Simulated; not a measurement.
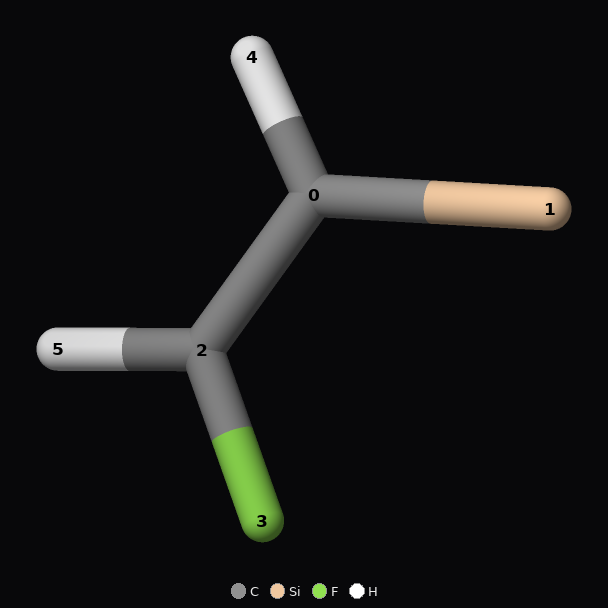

The structure as it stands in the input. Atoms are numbered from 0, in the order of the input.

Input file:

```yaml
crystal:
  periodic: [false, false, false]
  atoms:
    - {symbol: C, position_ang: [-0.395597, 0.375227, -0.502227]}
    - {symbol: Si, position_ang: [-2.081847, -0.582108, -1.016691]}
    - {symbol: C, position_ang: [0.596255, -0.167607, 0.503848]}
    - {symbol: F, position_ang: [0.367258, -1.448024, 1.165753]}
    - {symbol: H, position_ang: [-0.119426, 1.454783, -1.004932]}
    - {symbol: H, position_ang: [1.633356, 0.367729, 0.854250]}
basis:
  gaussian: {orbitals: def2-SVP}
total_charge: 1
hamiltonian: {xc: pbe, dispersion: d4}
relax: {f_tol: 0.03, max_steps: 250}
```

It was started with:

```sh
dft run in.yaml --threads 2 --pin off --events-out ev --progress --plain --max-ram 4352MiB
```

Result (its end):

```
776 factors; their error is unknown
mean field -12675.43399647 eV, -465.8136076524 hartree, gradient 2.0e-5 eV, S^2 0.000000; 1 other end points of the search recorded, 0 dependent functions left out
the calculation of the forces begins
reference -12675.43402511 eV, -465.8136087049 hartree; 18, 18 occupied and 52, 52 virtual orbitals, 776 factors
Total energy: -12675.53757377 eV, -465.8174140482 hartree
Atom 0 at    -0.369532     0.306434    -0.440958 Å, force     0.001172    -0.011618     0.007515 eV/Å
Atom 1 at    -1.915949    -0.476756    -0.973282 Å, force    -0.003829    -0.001226    -0.001588 eV/Å
Atom 2 at     0.546908    -0.163285     0.468273 Å, force     0.000536    -0.002598     0.001933 eV/Å
Atom 3 at     0.375244    -1.306437     1.081132 Å, force    -0.001857     0.004110    -0.003717 eV/Å
Atom 4 at    -0.118247     1.288312    -0.898333 Å, force     0.003123     0.009193    -0.003444 eV/Å
Atom 5 at     1.481575     0.351732     0.763168 Å, force     0.000855     0.002140    -0.000699 eV/Å
Dipole moment:    -0.302145     0.326216    -0.408925 e Å
```

A run of the calculation behind this (6 atoms in its input) needed 8.5 s (wall time) on 2 threads of Arm Neoverse V2. The host was shared with other jobs. The program was a development build.
